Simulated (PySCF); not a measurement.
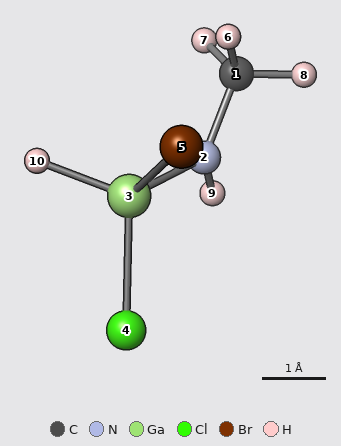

Fig. 1: The input geometry (ball-and-stick view, seen at a tilt; atoms are numbered from 1 in the order of the input). Sticks mark near contacts.

# CH5BrClGaN (charge −1): geometry relaxation

The run: geometry relaxation of CH5BrClGaN, charge −1, SMILES C[NH][GaH-]([Cl])[Br]. Method and program: PBE0-D3(BJ)/ma-def2-SVP geometry optimisation, gas phase (PySCF 2.14.0).

What the program printed
```
step   0  E = -5053.70631864  max force = 0.030491
step   1  E = -5053.71382505  max force = 0.009130
step   2  E = -5053.71417259  max force = 0.007051
step   3  E = -5053.71370225  max force = 0.009854
step   4  E = -5053.71478939  max force = 0.002284
step   5  E = -5053.71479700  max force = 0.003229
step   6  E = -5053.71489859  max force = 0.003011
step   7  E = -5053.71517284  max force = 0.001315
step   8  E = -5053.71533082  max force = 0.001548
step   9  E = -5053.71557315  max force = 0.001492
step  10  E = -5053.71595721  max force = 0.002311
step  11  E = -5053.71621949  max force = 0.002609
step  12  E = -5053.71633008  max force = 0.005293
step  13  E = -5053.71671338  max force = 0.000971
step  14  E = -5053.71681848  max force = 0.001145
step  15  E = -5053.71704479  max force = 0.001133
step  16  E = -5053.71716148  max force = 0.001138
step  17  E = -5053.71721915  max force = 0.000579
step  18  E = -5053.71719957  max force = 0.001551
step  19  E = -5053.71722317  max force = 0.000551
step  20  E = -5053.71723483  max force = 0.000284
optimisation converged
```

Trajectory as extended XYZ (Å, eV, eV/Å), 21 frames, from step=0 to step=20
```
10
Properties=species:S:1:pos:R:3:forces:R:3 step=0 energy=-137518.35347
C    -1.1091   -0.6650   -0.2034    0.7869   0.7739   0.0133
N    -0.1722    0.4394   -0.2131   -0.7988   0.0120  -0.2000
Ga    1.6615    0.4495    0.1779   -0.5786  -1.2517  -0.9946
Cl    2.3092    2.4897    0.2644    0.4137   1.5679   0.0900
Br    1.8731   -0.6401    2.2174    0.1344  -0.4915   1.1072
H    -0.6921   -1.4793    0.3929    0.0096  -0.3171   0.2120
H    -1.3218   -1.0606   -1.2106   -0.1197  -0.2445  -0.2488
H    -2.0706   -0.3745    0.2476   -0.2903  -0.0737   0.1508
H    -0.5519    1.2160   -0.7458    0.2087   0.1224   0.0970
H     2.6008   -0.3572   -0.7898    0.2342  -0.0977  -0.2267
10
Properties=species:S:1:pos:R:3:forces:R:3 step=1 energy=-137518.55773
C    -1.1533   -0.5478   -0.0772   -0.1519  -0.2943  -0.1431
N    -0.1756    0.4787   -0.2165    0.2875  -0.0112   0.0172
Ga    1.6837    0.2533   -0.0302   -0.0526   0.4695   0.0268
Cl    2.4245    2.4514    0.0854   -0.0760  -0.3762  -0.0801
Br    1.9985   -0.8279    2.1243    0.0090  -0.0704  -0.0048
H    -0.7452   -1.3752    0.5326   -0.0468   0.0657   0.0060
H    -1.4853   -1.0136   -1.0415   -0.0012   0.0502   0.1163
H    -2.0797   -0.2155    0.4403    0.0695   0.0354   0.0096
H    -0.5196    1.3463   -0.6073    0.0474   0.0614   0.0089
H     2.5953   -0.5442   -1.0549   -0.0848   0.0699   0.0433
10
Properties=species:S:1:pos:R:3:forces:R:3 step=2 energy=-137518.56718
C    -1.1631   -0.4445    0.0290   -0.2178  -0.3626  -0.2131
N    -0.1481    0.4774   -0.3597   -0.0928   0.0781  -0.0140
Ga    1.6685    0.1525   -0.1535    0.3153   0.3025   0.0065
Cl    2.5388    2.2784   -0.0578   -0.0262  -0.1440   0.0032
Br    1.9540   -1.0159    1.9763    0.0438   0.0107  -0.0455
H    -0.7110   -1.2762    0.5993   -0.0890   0.0122   0.0463
H    -1.6921   -0.9216   -0.8356   -0.0199   0.0877   0.1335
H    -1.9502   -0.0189    0.6830    0.0338   0.0830   0.0427
H    -0.4494    1.4318   -0.5126    0.0066  -0.0161   0.0500
H     2.4885   -0.6713   -1.2144    0.0461  -0.0514  -0.0097
10
Properties=species:S:1:pos:R:3:forces:R:3 step=3 energy=-137518.55439
C    -1.2368   -0.4313    0.0423    0.4769   0.1908   0.1623
N    -0.1173    0.4066   -0.2966   -0.4701   0.3244  -0.1226
Ga    1.7161    0.1540   -0.1637    0.1068  -0.5067   0.0746
Cl    2.5589    2.2374   -0.1284    0.0448   0.2695   0.0768
Br    2.1107   -1.0563    1.9361   -0.0074   0.0533  -0.0605
H    -0.8900   -1.2951    0.6324    0.0141  -0.0838   0.0195
H    -1.7846   -0.8401   -0.8303   -0.0736  -0.0158  -0.1263
H    -1.9802    0.0840    0.6811   -0.0419   0.0327   0.0124
H    -0.3472    1.3830   -0.4622   -0.1497  -0.1528   0.0438
H     2.5073   -0.6476   -1.2567    0.1000  -0.1115  -0.0799
10
Properties=species:S:1:pos:R:3:forces:R:3 step=4 energy=-137518.58397
C    -1.2060   -0.4296    0.0717    0.0791   0.0715   0.0339
N    -0.1427    0.4477   -0.3206    0.0412  -0.0645  -0.0608
Ga    1.7044    0.1423   -0.2061   -0.1174  -0.0687   0.0077
Cl    2.5612    2.2428   -0.1302    0.0255   0.0603   0.0184
Br    2.0739   -1.0539    1.8963    0.0088   0.0144  -0.0440
H    -0.8085   -1.2869    0.6418    0.0224  -0.0194   0.0062
H    -1.7833   -0.8558   -0.7799   -0.0306   0.0022  -0.0084
H    -1.9427    0.0582    0.7425   -0.0028  -0.0038   0.0123
H    -0.4192    1.4105   -0.4679   -0.0104   0.0091   0.0322
H     2.4992   -0.6815   -1.2939   -0.0157  -0.0009   0.0023
10
Properties=species:S:1:pos:R:3:forces:R:3 step=5 energy=-137518.58418
C    -1.1738   -0.3914    0.1897   -0.1660   0.0026  -0.0039
N    -0.1753    0.4650   -0.3766    0.0697  -0.1283  -0.0706
Ga    1.6608    0.1053   -0.3427    0.0454   0.0332   0.0164
Cl    2.5883    2.1813   -0.2603    0.0362   0.0468   0.0098
Br    2.0622   -1.1231    1.7354    0.0345   0.0145  -0.0226
H    -0.7076   -1.2475    0.7083    0.0010   0.0042  -0.0060
H    -1.8760   -0.8197   -0.5626   -0.0119   0.0120   0.0273
H    -1.8002    0.1136    0.9532    0.0100  -0.0077   0.0220
H    -0.4335    1.4420   -0.4310   -0.0042   0.0210   0.0438
H     2.3909   -0.7322   -1.4618   -0.0147   0.0015  -0.0162
10
Properties=species:S:1:pos:R:3:forces:R:3 step=6 energy=-137518.58694
C    -1.1626   -0.3700    0.2898   -0.1548  -0.0402  -0.0107
N    -0.2018    0.4505   -0.3873    0.0488  -0.0564  -0.0732
Ga    1.6346    0.0851   -0.4497    0.0701   0.0539   0.0251
Cl    2.5904    2.1567   -0.3691    0.0034  -0.0058  -0.0060
Br    2.1268   -1.1659    1.5915    0.0165  -0.0047   0.0198
H    -0.6753   -1.2461    0.7533   -0.0061   0.0153  -0.0196
H    -1.9588   -0.7664   -0.3820    0.0050   0.0153   0.0322
H    -1.6818    0.1535    1.1181    0.0169  -0.0004   0.0267
H    -0.4345    1.4363   -0.3972    0.0054   0.0118   0.0244
H     2.2997   -0.7374   -1.6188   -0.0051   0.0111  -0.0187
10
Properties=species:S:1:pos:R:3:forces:R:3 step=7 energy=-137518.59440
C    -1.1810   -0.3630    0.2925    0.0201   0.0004   0.0368
N    -0.1978    0.4335   -0.3856    0.0269   0.0153  -0.0676
Ga    1.6442    0.0756   -0.4501    0.0096   0.0084   0.0076
Cl    2.5950    2.1512   -0.3724   -0.0197  -0.0202  -0.0013
Br    2.1695   -1.1762    1.5818   -0.0169  -0.0066   0.0199
H    -0.7207   -1.2737    0.7140   -0.0062  -0.0046  -0.0207
H    -2.0117   -0.7000   -0.3669   -0.0081   0.0131  -0.0025
H    -1.6494    0.1564    1.1538    0.0097  -0.0094   0.0143
H    -0.4063    1.4258   -0.3798   -0.0168  -0.0055   0.0096
H     2.2953   -0.7321   -1.6390    0.0015   0.0091   0.0039
10
Properties=species:S:1:pos:R:3:forces:R:3 step=8 energy=-137518.59870
C    -1.1738   -0.3641    0.2882    0.0566   0.0796   0.0656
N    -0.2125    0.4376   -0.4210    0.0503  -0.0568  -0.0194
Ga    1.6343    0.0767   -0.4503    0.0032   0.0043  -0.0466
Cl    2.5984    2.1441   -0.3633   -0.0174  -0.0017   0.0148
Br    2.1402   -1.1766    1.5871   -0.0160   0.0093   0.0003
H    -0.7131   -1.3037    0.6377   -0.0141  -0.0189  -0.0218
H    -2.0537   -0.6471   -0.3283   -0.0294   0.0128  -0.0294
H    -1.5671    0.1269    1.2028   -0.0028  -0.0295   0.0091
H    -0.4040    1.4322   -0.3649   -0.0356   0.0029   0.0058
H     2.2876   -0.7288   -1.6402    0.0052  -0.0019   0.0215
10
Properties=species:S:1:pos:R:3:forces:R:3 step=9 energy=-137518.60530
C    -1.1662   -0.3673    0.2766    0.0528   0.0767   0.0226
N    -0.2180    0.4378   -0.4520   -0.0314  -0.0745   0.0467
Ga    1.6302    0.0787   -0.4478    0.0160   0.0215  -0.0166
Cl    2.5857    2.1477   -0.3388   -0.0028   0.0083   0.0123
Br    2.1002   -1.1637    1.6060    0.0060   0.0084  -0.0197
H    -0.7309   -1.3494    0.5250   -0.0128  -0.0214  -0.0297
H    -2.0989   -0.5641   -0.2937   -0.0229   0.0192  -0.0140
H    -1.4694    0.0701    1.2513    0.0020  -0.0193   0.0056
H    -0.4012    1.4316   -0.3544   -0.0183   0.0003  -0.0132
H     2.3040   -0.7252   -1.6241    0.0115  -0.0193   0.0060
10
Properties=species:S:1:pos:R:3:forces:R:3 step=10 energy=-137518.61575
C    -1.1620   -0.3690    0.2681    0.0175   0.0273  -0.0223
N    -0.2182    0.4341   -0.4702   -0.1189  -0.0321   0.0772
Ga    1.6314    0.0788   -0.4513    0.0059   0.0206   0.0558
Cl    2.5595    2.1569   -0.3179    0.0214   0.0179  -0.0046
Br    2.0757   -1.1487    1.6181    0.0293  -0.0054  -0.0268
H    -0.8012   -1.4067    0.3549   -0.0039  -0.0265  -0.0376
H    -2.1573   -0.4177   -0.2243    0.0159   0.0202   0.0148
H    -1.3329   -0.0353    1.3143    0.0195   0.0079  -0.0055
H    -0.3891    1.4266   -0.3312    0.0060  -0.0056  -0.0345
H     2.3287   -0.7234   -1.6118    0.0073  -0.0244  -0.0165
10
Properties=species:S:1:pos:R:3:forces:R:3 step=11 energy=-137518.62288
C    -1.1389   -0.3712    0.2819   -0.1259  -0.0033   0.0022
N    -0.2449    0.4485   -0.4986   -0.0281  -0.0164   0.1341
Ga    1.6075    0.0823   -0.4778    0.0467   0.0303   0.0224
Cl    2.5371    2.1591   -0.3175    0.0337   0.0093  -0.0123
Br    2.0524   -1.1496    1.5888    0.0312   0.0027  -0.0249
H    -0.9088   -1.4385    0.1338   -0.0047  -0.0400  -0.0439
H    -2.1988   -0.2323   -0.0208    0.0340   0.0002   0.0160
H    -1.0884   -0.2152    1.3822    0.0182   0.0282  -0.0359
H    -0.3839    1.4334   -0.2828   -0.0070   0.0044  -0.0379
H     2.3019   -0.7194   -1.6403    0.0019  -0.0154  -0.0198
10
Properties=species:S:1:pos:R:3:forces:R:3 step=12 energy=-137518.62589
C    -1.1682   -0.3894    0.2793   -0.0682  -0.1616  -0.0683
N    -0.2193    0.4382   -0.4123   -0.0252   0.2722  -0.0376
Ga    1.6374    0.0979   -0.4847   -0.0864  -0.0246   0.1411
Cl    2.5128    2.2000   -0.3418    0.0197  -0.0343  -0.0504
Br    2.1785   -1.1254    1.5640    0.0038  -0.0330   0.0407
H    -1.1185   -1.4237   -0.1029   -0.0022  -0.0400   0.0144
H    -2.2101   -0.0469    0.1011    0.0802  -0.0246   0.0270
H    -1.0301   -0.4692    1.3804    0.0396   0.0518  -0.0037
H    -0.3596    1.4178   -0.1721    0.0617  -0.0313  -0.0248
H     2.3135   -0.7015   -1.6600   -0.0230   0.0253  -0.0384
10
Properties=species:S:1:pos:R:3:forces:R:3 step=13 energy=-137518.63632
C    -1.1626   -0.3940    0.2501    0.0425  -0.0436   0.0137
N    -0.2291    0.4749   -0.4189    0.0127   0.0499  -0.0212
Ga    1.6243    0.1080   -0.4577   -0.0327  -0.0052   0.0330
Cl    2.5563    2.1851   -0.3229    0.0021  -0.0225  -0.0140
Br    2.1385   -1.1278    1.5915   -0.0081  -0.0084   0.0163
H    -1.0311   -1.4350   -0.0935    0.0030   0.0082  -0.0116
H    -2.2133   -0.1216    0.0240    0.0024   0.0045  -0.0053
H    -1.0613   -0.4298    1.3572   -0.0007   0.0031  -0.0026
H    -0.3668    1.4435   -0.1406   -0.0059   0.0052   0.0037
H     2.2819   -0.7021   -1.6384   -0.0153   0.0089  -0.0120
10
Properties=species:S:1:pos:R:3:forces:R:3 step=14 energy=-137518.63918
C    -1.1513   -0.3989    0.2011    0.0009  -0.0257   0.0200
N    -0.2368    0.5412   -0.3974    0.0589  -0.0137   0.0541
Ga    1.6075    0.1238   -0.4293    0.0167   0.0432  -0.0490
Cl    2.6073    2.1657   -0.2841    0.0128  -0.0197   0.0181
Br    2.0957   -1.1329    1.6158   -0.0077   0.0168  -0.0070
H    -1.0454   -1.3874   -0.2794   -0.0126  -0.0071  -0.0109
H    -2.2070   -0.0948    0.0598   -0.0262   0.0085  -0.0139
H    -0.9983   -0.5756    1.2885   -0.0200   0.0049  -0.0092
H    -0.3570    1.4709   -0.0012   -0.0169  -0.0036  -0.0026
H     2.2223   -0.7032   -1.6219   -0.0059  -0.0037   0.0003
10
Properties=species:S:1:pos:R:3:forces:R:3 step=15 energy=-137518.64534
C    -1.1575   -0.4132    0.1188    0.0346  -0.0031   0.0345
N    -0.2248    0.5897   -0.3309    0.0423  -0.0361  -0.0023
Ga    1.6135    0.1542   -0.3687    0.0209   0.0414  -0.0583
Cl    2.6592    2.1685   -0.2167    0.0064  -0.0248   0.0369
Br    2.0971   -1.1134    1.6724   -0.0140   0.0187  -0.0061
H    -1.0154   -1.3444   -0.4582   -0.0151   0.0007  -0.0014
H    -2.2099   -0.1057   -0.0404   -0.0215   0.0185  -0.0182
H    -1.0531   -0.6990    1.1884   -0.0273  -0.0183  -0.0004
H    -0.3635    1.4712    0.1575   -0.0162  -0.0031   0.0051
H     2.1927   -0.6892   -1.5695   -0.0100   0.0061   0.0102
10
Properties=species:S:1:pos:R:3:forces:R:3 step=16 energy=-137518.64852
C    -1.1546   -0.4311   -0.0632    0.0348   0.0223   0.0585
N    -0.2097    0.6460   -0.2246   -0.0122  -0.0345  -0.0573
Ga    1.6257    0.2082   -0.2233    0.0218   0.0084  -0.0412
Cl    2.7347    2.1723    0.0024   -0.0078  -0.0313   0.0429
Br    2.0685   -1.0843    1.8119   -0.0153   0.0222  -0.0164
H    -0.9509   -1.2233   -0.8058   -0.0031  -0.0064   0.0006
H    -2.1980   -0.1023   -0.2404   -0.0079   0.0166  -0.0095
H    -1.1294   -0.9271    0.9326   -0.0276  -0.0162  -0.0089
H    -0.4172    1.4201    0.4006    0.0088   0.0044   0.0220
H     2.1719   -0.6408   -1.4365    0.0085   0.0145   0.0093
10
Properties=species:S:1:pos:R:3:forces:R:3 step=17 energy=-137518.65009
C    -1.1646   -0.4168   -0.0528   -0.0133   0.0237   0.0091
N    -0.1967    0.6324   -0.2482   -0.0145   0.0059  -0.0230
Ga    1.6360    0.1863   -0.2293    0.0042  -0.0035  -0.0238
Cl    2.7426    2.1472    0.0248   -0.0031  -0.0181   0.0298
Br    2.0492   -1.1062    1.8094    0.0043   0.0082  -0.0153
H    -0.9551   -1.2544   -0.7419   -0.0050  -0.0060   0.0048
H    -2.1960   -0.0791   -0.2828    0.0089   0.0004   0.0008
H    -1.1834   -0.8559    0.9693    0.0014  -0.0101   0.0024
H    -0.3937    1.4344    0.3449    0.0071   0.0002   0.0082
H     2.2017   -0.6511   -1.4402    0.0100  -0.0007   0.0070
10
Properties=species:S:1:pos:R:3:forces:R:3 step=18 energy=-137518.64955
C    -1.1912   -0.3557    0.0283   -0.0321  -0.0243  -0.0797
N    -0.1745    0.6103   -0.2992   -0.0072   0.0278   0.0398
Ga    1.6447    0.1075   -0.3047   -0.0279   0.0097   0.0333
Cl    2.7575    2.0587   -0.0095    0.0312   0.0103  -0.0035
Br    2.0459   -1.2004    1.7230    0.0071  -0.0123  -0.0046
H    -1.0648   -1.2619   -0.5914   -0.0024   0.0065   0.0083
H    -2.2084    0.0276   -0.1942    0.0023  -0.0107   0.0177
H    -1.1952   -0.7072    1.0833    0.0265   0.0149   0.0212
H    -0.2964    1.4659    0.2379    0.0009  -0.0031  -0.0175
H     2.2206   -0.7109   -1.5201    0.0016  -0.0187  -0.0150
10
Properties=species:S:1:pos:R:3:forces:R:3 step=19 energy=-137518.65020
C    -1.1889   -0.3536    0.0060   -0.0180  -0.0057  -0.0246
N    -0.1759    0.6291   -0.2847    0.0004   0.0037   0.0283
Ga    1.6408    0.1143   -0.2900   -0.0072   0.0048   0.0045
Cl    2.7848    2.0460    0.0149    0.0050  -0.0006  -0.0081
Br    2.0365   -1.2062    1.7307    0.0050  -0.0056   0.0023
H    -1.0632   -1.2323   -0.6516    0.0006   0.0007  -0.0003
H    -2.2090    0.0347   -0.1916    0.0031  -0.0037   0.0061
H    -1.1827   -0.7476    1.0464    0.0109   0.0062   0.0048
H    -0.3025    1.4629    0.2844    0.0026   0.0042  -0.0124
H     2.1995   -0.7099   -1.5118   -0.0025  -0.0039  -0.0007
10
Properties=species:S:1:pos:R:3:forces:R:3 step=20 energy=-137518.65051
C    -1.1894   -0.3480    0.0241   -0.0003   0.0011   0.0020
N    -0.1775    0.6305   -0.2852    0.0046  -0.0017   0.0146
Ga    1.6371    0.1084   -0.3065   -0.0035  -0.0008   0.0008
Cl    2.7908    2.0373   -0.0190    0.0018  -0.0028   0.0005
Br    2.0446   -1.2129    1.7127   -0.0007   0.0010  -0.0008
H    -1.0804   -1.2269   -0.6362    0.0006   0.0001  -0.0032
H    -2.2115    0.0448   -0.1517    0.0022  -0.0007  -0.0005
H    -1.1623   -0.7418    1.0644    0.0009   0.0013  -0.0042
H    -0.2931    1.4680    0.2807   -0.0046   0.0036  -0.0077
H     2.1813   -0.7226   -1.5305   -0.0010  -0.0011  -0.0015
```

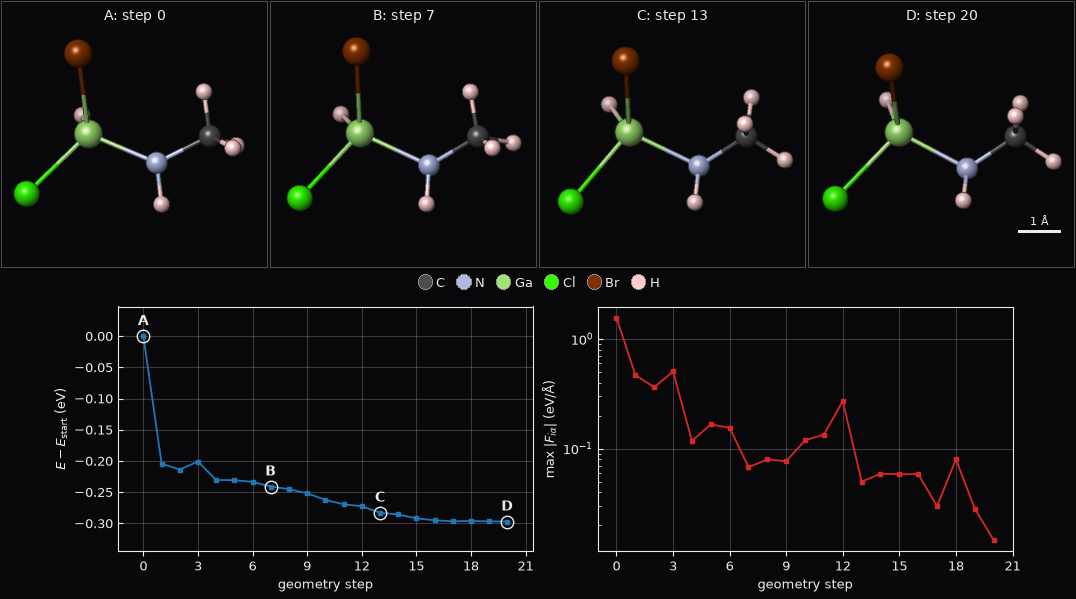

Fig. 2: Frames of the relaxation (ball-and-stick view, seen at a tilt) above the curves, on which the letters mark them (steps are counted from 0).

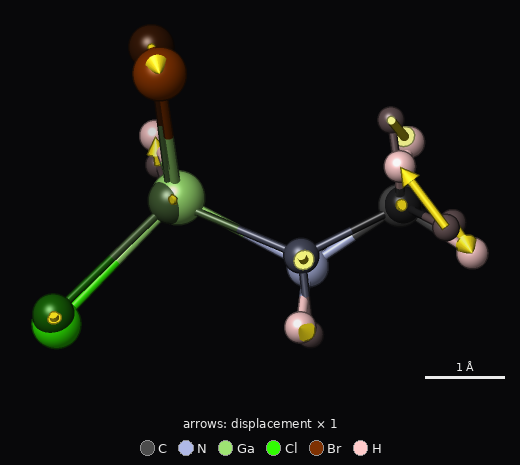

Fig. 3: Start (faint) and end (solid) with the displacements as yellow arrows, at true length (ball-and-stick view, seen at a tilt). The two geometries are laid on each other by the best rigid fit. After 20 geometry steps the energy has fallen by 0.297 eV. Largest force component: 1.6 eV/Å at the start, 0.015 eV/Å at the end. The largest moves after the best rigid fit, 0.98 Å, are those of H6 and H8. By element the largest moves are H 0.98 Å, Br 0.67 Å, N 0.40 Å, Cl 0.20 Å, C 0.13 Å, Ga 0.11 Å. Among the contacts that change: Ga3–Br5 2.322 → 2.447 Å, Ga3–Cl4 2.142 → 2.266 Å, N2–Ga3 1.875 → 1.888 Å, C1–H6 1.092 → 1.105 Å. Among the angles that change: C1–N2–Ga3 129.5° → 119.3°, Ga3–N2–H9 118.1° → 110.1°, Cl4–Ga3–Br5 112.6° → 105.7°. (Atoms are counted from 1 in the order of the input.)

This output came from the following input.

Input
```
{"job": {"xc": "PBE0", "basis": "ma-def2-SVP", "d3": "d3bj", "grid": 1, "kind": "geom"}, "charge": -1, "multiplicity": 1}
C     -1.109098    -0.664952    -0.203390
N     -0.172238     0.439350    -0.213122
Ga     1.661502     0.449536     0.177892
Cl     2.309181     2.489677     0.264444
Br     1.873132    -0.640085     2.217391
H     -0.692079    -1.479316     0.392857
H     -1.321830    -1.060590    -1.210641
H     -2.070628    -0.374523     0.247572
H     -0.551886     1.215975    -0.745755
H      2.600814    -0.357194    -0.789790
```

The first line tells a small driver script what to run in PySCF; the rest is the geometry in Å.

Launch command:
```bash
OMP_NUM_THREADS=1 python <driver script> task.json out
```

Results in brief

```tsv
quantity	value
outcome	converged
total energy	−5053.717235 hartree
point group	C1
hardware	1 CPU thread, shared host
wall time	2.1 min
peak memory	0.68 GiB
```

Hardware: one thread of AMD EPYC 9R45. The machine was shared with other jobs.
